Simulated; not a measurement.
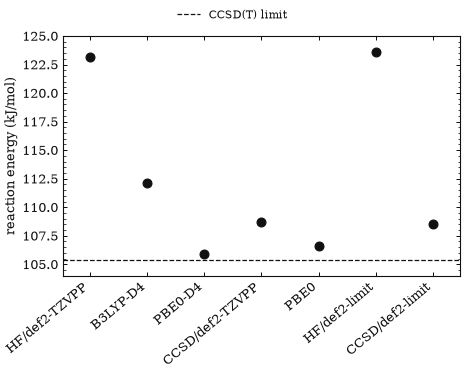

Electronic reaction energy of CH₃FIIn ([CH3][In]([F])[I]) + CH₄AlFO ([OH][AlH][CH2]F) → CH₄FInO ([CH3][In]([OH])[F]) + CH₃AlFI (F[CH2][AlH][I]) (SMILES in brackets) at several levels (functionals in def2-TZVPP unless a basis is named), isolated molecules at PBE0-D4 triple-zeta geometries, minima by their frequencies, no zero-point or thermal terms. The line is frozen-core CCSD(T) at the basis limit (MP2 extrapolated from triple and quadruple zeta, plus CCSD(T) less MP2 in a smaller set). No dispersion term is added to PBE0. The distance of CCSD/def2-TZVPP to the limit includes basis error. Core potentials past Kr.

### What range do the values span, the line included?

From 105.4 kJ/mol (CCSD(T) limit) to 123.6 kJ/mol (HF/def2-limit).

### Which level comes closest to the line (CCSD(T) limit), and which misses most?

Closest PBE0-D4 (105.9 kJ/mol), against 105.4 kJ/mol; farthest HF/def2-limit (123.6 kJ/mol).

Known limits of this run: outer-core shells are correlated without core-valence functions, which makes the correlated values less sure; spin-orbit coupling is left out, and with In and I it can shift these values; one conformer of each flexible molecule.
